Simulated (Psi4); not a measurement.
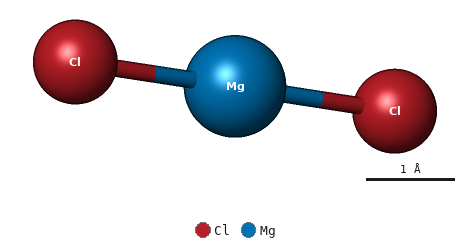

Fig. 1: The input geometry (ball-and-stick view, seen at a tilt). Sticks mark near contacts. Bond lengths as drawn: Cl–Mg 2.17 Å.

Run report: MgCl$_{2}$, single-point calculation

The run: single-point calculation of MgCl$_{2}$. Method and program: B3LYP/6-31G*, RKS (Psi4 1.11).

The geometry comes from this level: PBE0-D4/def2-TZVP.

### The program's output
```
Psi4 1.11 release

   => Loading Basis Set <=

    Name: 6-31G*
    Role: ORBITAL
    Keyword: BASIS

         ---------------------------------------------------------
                                   SCF
                              RKS Reference
                        1 Threads,   1525 MiB Core
         ---------------------------------------------------------

  ==> Geometry <==

    Molecular point group: c1
    Full point group: C1

    Geometry (in Angstrom), charge = 0, multiplicity = 1:

       Center              X                  Y                   Z               Mass
    ------------   -----------------  -----------------  -----------------  -----------------
         CL           0.464200000000     2.042800000000     0.469200000000    34.968852682000
         MG          -0.005100000000    -0.021200000000    -0.004700000000    23.985041697000
         CL          -0.470100000000    -2.086400000000    -0.477600000000    34.968852682000

  Running in c1 symmetry.

  Rotational constants: A =  56759.38819  B =      0.05122  C =      0.05122 [cm^-1]
  Rotational constants: A = 1701603650.09892  B =   1535.65217  C =   1535.65080 [MHz]
  Nuclear repulsion =  134.789972260896889

  Charge       = 0
  Multiplicity = 1
  Electrons    = 46
  Nalpha       = 23
  Nbeta        = 23

  ==> Algorithm <==

  SCF Algorithm Type is PK.
  DIIS enabled.
  MOM disabled.
  Fractional occupation disabled.
  Guess Type is SAD.
  Energy threshold   = 1.00e-09
  Density threshold  = 1.00e-08
  Integral threshold = 1.00e-12

  ==> Primary Basis <==

  Basis Set: 6-31G*
    Blend: 6-31G*
    Number of shells: 24
    Number of basis functions: 54
    Number of Cartesian functions: 57
    Spherical Harmonics?: true
    Max angular momentum: 2

  ==> DFT Potential <==

   => LibXC <=

    Version 7.1.2

   => Composite Functional: B3LYP <=

    B3LYP Hyb-GGA Exchange-Correlation Functional

    Deriv               =              1
    GGA                 =           TRUE
    Meta                =          FALSE

    Exchange Hybrid     =           TRUE
    MP2 Hybrid          =          FALSE

   => Exchange Functionals <=

    0.0800   Slater exchange
    0.7200         Becke 88

   => Exact (HF) Exchange <=

    0.2000               HF

   => Correlation Functionals <=

    0.1900   Vosko, Wilk & Nusair (VWN5_RPA)
    0.8100   Lee, Yang & Parr

   => LibXC Density Thresholds  <==

    XC_HYB_GGA_XC_B3LYP:  1.00E-15

   => Molecular Quadrature <=

    Radial Scheme          =       TREUTLER
    Pruning Scheme         =           NONE
    Nuclear Scheme         =       TREUTLER

    Blocking Scheme        =         OCTREE
    BS radius alpha        =              1
    Pruning alpha          =              1
    Radial Points          =             99
    Spherical Points       =            590
    Total Points           =         166210
    Total Blocks           =           1384
    Max Points             =            256
    Max Functions          =             49
    Weights Tolerance      =       1.00E-15

  ==> Integral Setup <==

  Using in-core PK algorithm.
   Calculation information:
      Number of atoms:                   3
      Number of AO shells:              24
      Number of primitives:             81
      Number of atomic orbitals:        57
      Number of basis functions:        54

      Integral cutoff                 1.00e-12
      Number of threads:                 1

  Performing in-core PK
  Using 2206710 doubles for integral storage.
  We computed 36956 shell quartets total.
  Whereas there are 45150 unique shell quartets.

  ==> DiskJK: Disk-Based J/K Matrices <==

    J tasked:                  Yes
    K tasked:                  Yes
    wK tasked:                  No
    Memory [MiB]:              954
    Schwarz Cutoff:          1E-12

  Cached 100.0% of DFT collocation blocks in 0.185 [GiB].

  Minimum eigenvalue in the overlap matrix is 2.5630711582E-02.
  Reciprocal condition number of the overlap matrix is 7.8218315433E-03.
    Using symmetric orthogonalization.

  ==> Pre-Iterations <==

  SCF Guess: Superposition of Atomic Densities via on-the-fly atomic UHF (no occupation information).

   -------------------------
    Irrep   Nso     Nmo
   -------------------------
     A         54      54
   -------------------------
    Total      54      54
   -------------------------

  ==> Iterations <==

                        Total Energy        Delta E     RMS |[F,P]|

   @RKS iter SAD: -1120.22770610950852   -1.12023e+03   0.00000e+00
   @RKS iter   1: -1120.51997641675348   -2.92270e-01   7.23689e-03 DIIS/ADIIS
   @RKS iter   2: -1120.48567860326307    3.42978e-02   8.57573e-03 DIIS/ADIIS
   @RKS iter   3: -1120.62153721867980   -1.35859e-01   8.28143e-04 DIIS/ADIIS
   @RKS iter   4: -1120.62284001155422   -1.30279e-03   1.11968e-04 DIIS/ADIIS
   @RKS iter   5: -1120.62286100780375   -2.09962e-05   1.16851e-05 DIIS
   @RKS iter   6: -1120.62286131089309   -3.03089e-07   7.87726e-07 DIIS
   @RKS iter   7: -1120.62286131211999   -1.22691e-09   2.89719e-08 DIIS
   @RKS iter   8: -1120.62286131212204   -2.04636e-12   2.68165e-09 DIIS
  Energy and wave function converged.

  ==> Post-Iterations <==

   Electrons on quadrature grid:
      Ntotal   =   45.9999994364 ; deviation = -5.636e-07

    Orbital Energies [Eh]
    ---------------------

    Doubly Occupied:

       1A   -101.500686     2A   -101.500661     3A    -46.886027
       4A     -9.433889     5A     -9.433820     6A     -7.192528
       7A     -7.192474     8A     -7.189352     9A     -7.189352
      10A     -7.189331    11A     -7.189331    12A     -3.178551
      13A     -1.923785    14A     -1.923785    15A     -1.920011
      16A     -0.792092    17A     -0.788044    18A     -0.375770
      19A     -0.348935    20A     -0.321903    21A     -0.321903
      22A     -0.317477    23A     -0.317477

    Virtual:

      24A     -0.075600    25A     -0.016922    26A     -0.016921
      27A      0.049861    28A      0.110475    29A      0.133713
      30A      0.133714    31A      0.250001    32A      0.250001
      33A      0.268899    34A      0.268909    35A      0.273995
      36A      0.312955    37A      0.460078    38A      0.460079
      39A      0.467676    40A      0.494228    41A      0.531359
      42A      0.531359    43A      0.658538    44A      0.709271
      45A      0.884895    46A      0.884896    47A      0.895484
      48A      0.895484    49A      0.903455    50A      0.903456
      51A      1.038640    52A      1.038641    53A      1.192462
      54A      1.276986

    Final Occupation by Irrep:
              A
    DOCC [    23 ]
    NA   [    23 ]
    NB   [    23 ]

  @RKS Final Energy: -1120.62286131212204

   => Energetics <=

    Nuclear Repulsion Energy =            134.7899722608968887
    One-Electron Energy =               -1820.0558352405641926
    Two-Electron Energy =                 623.5701962119363770
    DFT Exchange-Correlation Energy =     -58.9271945443907796
    Empirical Dispersion Energy =           0.0000000000000000
    VV10 Nonlocal Energy =                  0.0000000000000000
    Total Energy =                      -1120.6228613121218132

Computation Completed

Properties will be evaluated at   0.000000,   0.000000,   0.000000 [a0]

Properties computed using the SCF density matrix

 Multipole Moments:

 ------------------------------------------------------------------------------------
     Multipole            Electronic (a.u.)      Nuclear  (a.u.)        Total (a.u.)
 ------------------------------------------------------------------------------------

 L = 1.  Multiply by 2.5417464519 to convert [e a0] to [Debye]
 Dipole X            :          0.3010562           -0.3051908           -0.0041346
 Dipole Y            :          1.8825638           -1.8814113            0.0011524
 Dipole Z            :          0.3754717           -0.3764334           -0.0009618
 Magnitude           :                                                    0.0043986

 ------------------------------------------------------------------------------------

	total time  =          3 seconds =       0.05 minutes

    Psi4 run time: 0:00:03.34
```

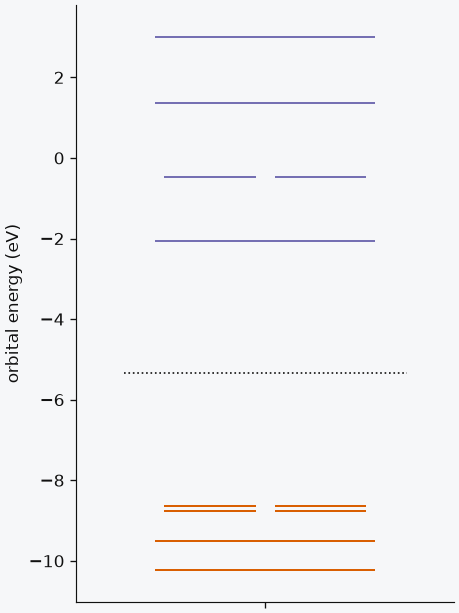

Fig. 2: Orbital energies near the frontier; the dotted line parts filled from empty levels, and levels within 0.02 eV of each other stand side by side. Highest filled −8.64 eV, lowest empty −2.06 eV, 6.58 eV apart.

This output came from the following input.

### Input file (job.dat)
```
memory 1600 mb

molecule system {
  Cl     0.464200     2.042800     0.469200
  Mg    -0.005100    -0.021200    -0.004700
  Cl    -0.470100    -2.086400    -0.477600
  symmetry c1
  no_reorient
  no_com
}

set {
  basis                6-31G*
  puream               true
  e_convergence        1e-09
  d_convergence        1e-08
  scf_type             pk
  dft_radial_points    99
  dft_spherical_points 590
}

E, wfn = energy("b3lyp", return_wfn=True)
```

Command:
```bash
psi4 job.dat job.out -n 1
```

### Summary

```json
{"quantity": "outcome", "value": "converged"}
{"quantity": "total energy", "value": "−1120.622861 hartree"}
{"quantity": "basis functions", "value": "54"}
{"quantity": "HOMO", "value": "−8.64 eV"}
{"quantity": "LUMO", "value": "−2.06 eV"}
{"quantity": "dipole moment", "value": "0.01 D"}
{"quantity": "hardware", "value": "1 thread of AMD EPYC (Zen 3), 24 GiB of memory available, shared host"}
{"quantity": "wall time", "value": "4.8 s"}
{"quantity": "peak memory", "value": "0.41 GiB"}
```
